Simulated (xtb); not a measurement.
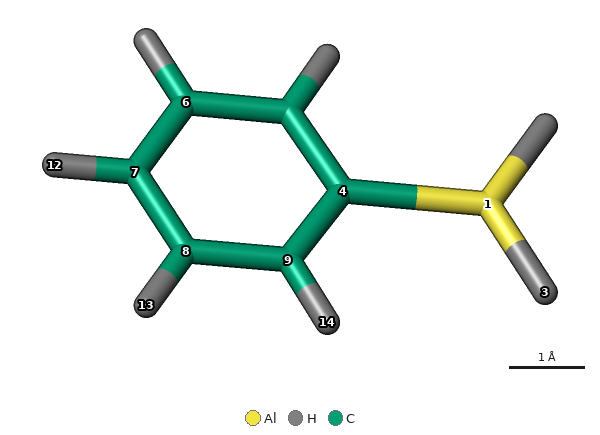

Figure 1. The structure as given in the input (stick view, seen at a tilt; atoms are numbered from 1 in the order of the input). Sticks mark near contacts. Bond lengths as drawn: Al–C 1.97 Å, Al–H 1.56 Å, C–C 1.39 to 1.40 Å and C–H 1.08 to 1.09 Å.

Frequency calculation of C6H7Al (part 1 of 2)

- system: C6H7Al
- method: GFN1-xTB (xtb 6.7.1 later snapshot)

The geometry was optimised with GFN1-xTB.

**Input (struc.xyz)**
```
14

Al     1.416647     2.341645    -0.006611
H      2.193763     2.785114     1.265864
H      1.444422     3.229091    -1.283892
C      0.396686     0.655485    -0.001287
C      0.347010    -0.171775     1.131846
C     -0.370695    -1.360853     1.139257
C     -1.063978    -1.758649     0.004723
C     -1.035860    -0.964082    -1.132788
C     -0.315598     0.223450    -1.131261
H      0.885601     0.122081     2.036347
H     -0.389066    -1.978234     2.031947
H     -1.625568    -2.686841     0.007030
H     -1.576181    -1.270083    -2.023188
H     -0.307192     0.833642    -2.037998
```

**File xcontrol**
```
$chrg 0
$spin 0
$hess
   step=0.1
$end
```

Hardware: 1 thread of Arm Neoverse N1, 24 GiB of memory available, shared host.

Launched with:
```bash
xtb struc.xyz --gfn 1 -I xcontrol --hess > out.txt 2> xtb.err
```

**What the program printed**
```
* xtb version 6.7.1
   ID    Z sym.   atoms
    1   13 Al     1
    2    1 H      2, 3, 10-14
    3    6 C      4-9

           -------------------------------------------------
          |                Calculation Setup                |
           -------------------------------------------------

          program call               : xtb struc.xyz --gfn 1 -I xcontrol --hess
          coordinate file            : struc.xyz
          omp threads                :                     1

           -------------------------------------------------
          |                 G F N 1 - x T B                 |
           -------------------------------------------------

      * Hamiltonian:
        H0-scaling (s, p, d)           1.850000    2.250000    2.000000
        zeta-weighting                 0.000000
      * Dispersion:
        s8                             2.400000
        a1                             0.630000
        a2                             5.000000
        s9                             0.000000
      * Repulsion:
        kExp                           1.500000
        rExp                           1.000000
      * Coulomb:
        alpha                          2.000000
        third order                    atomic
        anisotropic                    false
      * Halogen bond correction:
        rad-scale                      1.300000
        damping                        0.440000

          ...................................................
          :                      SETUP                      :
          :.................................................:
          :  # basis functions                  48          :
          :  # atomic orbitals                  47          :
          :  # shells                           29          :
          :  # electrons                        34          :
          :  # halogen bonds                     0          :
          :  max. iterations                   250          :
          :  Hamiltonian                  GFN1-xTB          :
          :  restarted?                      false          :
          :  GBSA solvation                  false          :
          :  PC potential                    false          :
          :  electronic temp.          300.0000000     K    :
          :  accuracy                    1.0000000          :
          :  -> integral cutoff          0.2500000E+02      :
          :  -> integral neglect         0.1000000E-07      :
          :  -> SCF convergence          0.1000000E-05 Eh   :
          :  -> wf. convergence          0.2000000E-04 e    :
          :  Broyden damping             0.4000000          :
          :  net charge                          0          :
          :  unpaired electrons                  0          :
          ...................................................

 iter      E             dE          RMSdq      gap      omega  full diag
   1    -17.9179437 -0.179179E+02  0.895E+00    4.44       0.0  T
   2    -17.9738130 -0.558693E-01  0.543E+00    4.19       1.0  T
   3    -17.9710557  0.275732E-02  0.711E-01    4.03       1.0  T
   4    -17.9756833 -0.462764E-02  0.174E-01    4.14       1.0  T
   5    -17.9760840 -0.400748E-03  0.320E-02    4.12       1.0  T
   6    -17.9760984 -0.143985E-04  0.193E-03    4.13      13.9  T
   7    -17.9760985 -0.260422E-07  0.546E-04    4.13      49.0  T
   8    -17.9760985 -0.190068E-08  0.121E-04    4.13     220.4  T
   9    -17.9760985 -0.329443E-10  0.589E-05    4.13     453.5  T

   *** convergence criteria satisfied after 9 iterations ***

         #    Occupation            Energy/Eh            Energy/eV
      -------------------------------------------------------------
         1        2.0000           -0.6645825             -18.0842
       ...           ...                  ...                  ...
        11        2.0000           -0.5069701             -13.7954
        12        2.0000           -0.4937150             -13.4347
        13        2.0000           -0.4620378             -12.5727
        14        2.0000           -0.4482209             -12.1967
        15        2.0000           -0.4350748             -11.8390
        16        2.0000           -0.4339481             -11.8083
        17        2.0000           -0.4161532             -11.3241 (HOMO)
        18                         -0.2643327              -7.1929 (LUMO)
        19                         -0.2584665              -7.0332
        20                         -0.1978058              -5.3826
        21                         -0.1491313              -4.0581
        22                         -0.1228815              -3.3438
       ...                                ...                  ...
        47                          1.1040841              30.0437
      -------------------------------------------------------------
                  HL-Gap            0.1518205 Eh            4.1312 eV
             Fermi-level           -0.3402430 Eh           -9.2585 eV

 SCC (total)                   0 d,  0 h,  0 min,  0.018 sec
 SCC setup                      ...        0 min,  0.000 sec (  0.681%)
 Dispersion                     ...        0 min,  0.000 sec (  0.314%)
 classical contributions        ...        0 min,  0.000 sec (  0.084%)
 integral evaluation            ...        0 min,  0.004 sec ( 22.598%)
 iterations                     ...        0 min,  0.005 sec ( 28.419%)
 molecular gradient             ...        0 min,  0.009 sec ( 46.546%)
 printout                       ...        0 min,  0.000 sec (  1.263%)

         :::::::::::::::::::::::::::::::::::::::::::::::::::::
         ::                     SUMMARY                     ::
         :::::::::::::::::::::::::::::::::::::::::::::::::::::
         :: total energy             -17.694633690647 Eh    ::
         :: gradient norm              0.000017954330 Eh/a0 ::
         :: HOMO-LUMO gap              4.131245189279 eV    ::
         ::.................................................::
         :: SCC energy               -17.976098471734 Eh    ::
         :: -> electrostatic           0.005983707722 Eh    ::
         :: repulsion energy           0.287554614671 Eh    ::
         :: dispersion energy         -0.006089833583 Eh    ::
         :: halogen bond corr.         0.000000000000 Eh    ::
         :: add. restraining           0.000000000000 Eh    ::
         :: total charge              -0.000000000000 e     ::
         :::::::::::::::::::::::::::::::::::::::::::::::::::::

           -------------------------------------------------
          |                Numerical Hessian                |
           -------------------------------------------------
step length          :   0.10000
SCC accuracy         :   0.30000
Hessian scale factor :   1.00000
frozen atoms in %    :   0.00000    0
RMS gradient         :   0.00002
estimated CPU  time      0.02 min

writing file <hessian>, containing the non-mass-weighted Hessian matrix in atomic units (Eₕ/Bohr²).

 projected vibrational frequencies (cm⁻¹)
eigval :       -0.00    -0.00    -0.00     0.00     0.00     0.00
eigval :      100.96   119.62   124.60   341.19   348.33   371.29
eigval :      468.90   513.10   583.72   643.33   656.06   680.96
eigval :      742.01   841.96   867.07   908.05   915.09   967.94
eigval :     1066.77  1086.73  1087.59  1140.20  1155.20  1260.26
eigval :     1282.17  1402.33  1448.68  1567.16  1577.82  1674.36
eigval :     1703.80  3001.36  3004.75  3099.80  3102.86  3120.97
           -------------------------------------------------
          |                Property Printout                |
           -------------------------------------------------

    * Orbital Energies and Occupations

         #    Occupation            Energy/Eh            Energy/eV
      -------------------------------------------------------------
         1        2.0000           -0.6645826             -18.0842
       ...           ...                  ...                  ...
         5        2.0000           -0.6020497             -16.3826
         6        2.0000           -0.5742755             -15.6268
         7        2.0000           -0.5344838             -14.5440
         8        2.0000           -0.5299030             -14.4194
         9        2.0000           -0.5269269             -14.3384
        10        2.0000           -0.5214630             -14.1897
        11        2.0000           -0.5069702             -13.7954
        12        2.0000           -0.4937150             -13.4347
        13        2.0000           -0.4620379             -12.5727
        14        2.0000           -0.4482210             -12.1967
        15        2.0000           -0.4350749             -11.8390
        16        2.0000           -0.4339482             -11.8083
        17        2.0000           -0.4161533             -11.3241 (HOMO)
        18                         -0.2643328              -7.1929 (LUMO)
        19                         -0.2584666              -7.0332
        20                         -0.1978059              -5.3826
        21                         -0.1491315              -4.0581
        22                         -0.1228816              -3.3438
        23                         -0.1162440              -3.1632
        24                         -0.1079818              -2.9383
        25                         -0.0995706              -2.7095
        26                         -0.0903710              -2.4591
        27                         -0.0726477              -1.9768
        28                         -0.0715627              -1.9473
       ...                                ...                  ...
        47                          1.1040839              30.0437
      -------------------------------------------------------------
                  HL-Gap            0.1518205 Eh            4.1312 eV
             Fermi-level           -0.3402431 Eh           -9.2585 eV

  Mulliken/CM5 charges         n(s)   n(p)   n(d)
     1      0.35521  0.15856   1.326  1.109  0.209
     2     -0.13586 -0.05628   1.136  0.000  0.000
     3     -0.13589 -0.05631   1.136  0.000  0.000
     4     -0.12694 -0.10537   1.134  2.993  0.000
     5     -0.00706 -0.05594   1.063  2.944  0.000
     6     -0.03046 -0.08593   1.059  2.972  0.000
     7     -0.02557 -0.08124   1.057  2.968  0.000
     8     -0.03046 -0.08592   1.059  2.972  0.000
     9     -0.00705 -0.05593   1.063  2.944  0.000
    10      0.02939  0.08600   0.971  0.000  0.000
    11      0.02849  0.08414   0.972  0.000  0.000
    12      0.02832  0.08404   0.972  0.000  0.000
    13      0.02849  0.08414   0.972  0.000  0.000
    14      0.02940  0.08603   0.971  0.000  0.000

Wiberg/Mayer (AO) data.
largest (>0.10) Wiberg bond orders for each atom

 ---------------------------------------------------------------------------
     #   Z sym  total        # sym  WBO       # sym  WBO       # sym  WBO
```
